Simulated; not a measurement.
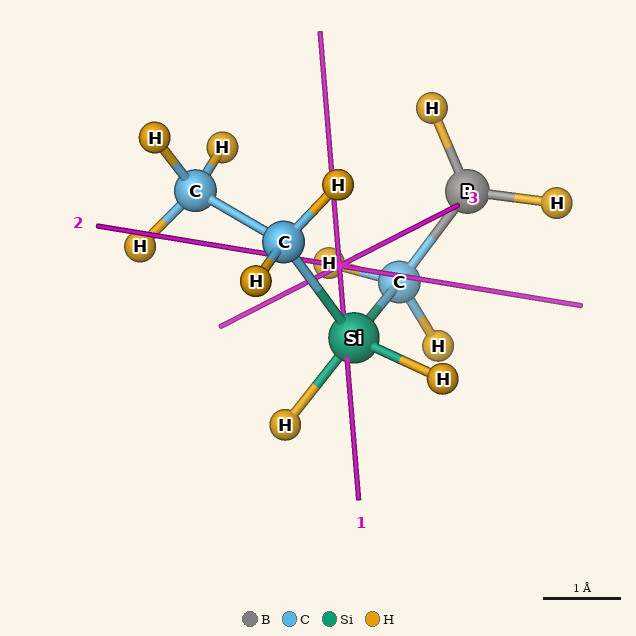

The three principal axes of inertia are drawn and numbered. Atoms fade into the background with distance from the viewer. The computed structure is the end point of a PBE0-D4/def2-TZVP optimisation. No frequency run is at hand to confirm it as a minimum. Masses are those of the most abundant isotopes; constants are for the rigid equilibrium geometry.

Question: Which line is the a axis (least moment of inertia), which b and which c?

Answer: a is line 2, b is line 1, c is line 3; the moments are 98.1, 197, 239 u Å².

Question: Classify the rotor and give the rotational constants (GHz).

Answer: An asymmetric top (C1): A = 5.15, B = 2.57, C = 2.11 GHz. Ray's parameter κ is −0.70, nearer the prolate limit.

The PBE0-D4/def2-TZVP relaxation behind this (16 atoms in its input) needed 67 s of wall time on 4 threads of Arm Neoverse V1. The host was shared, so the time is rough. The program was a development build.
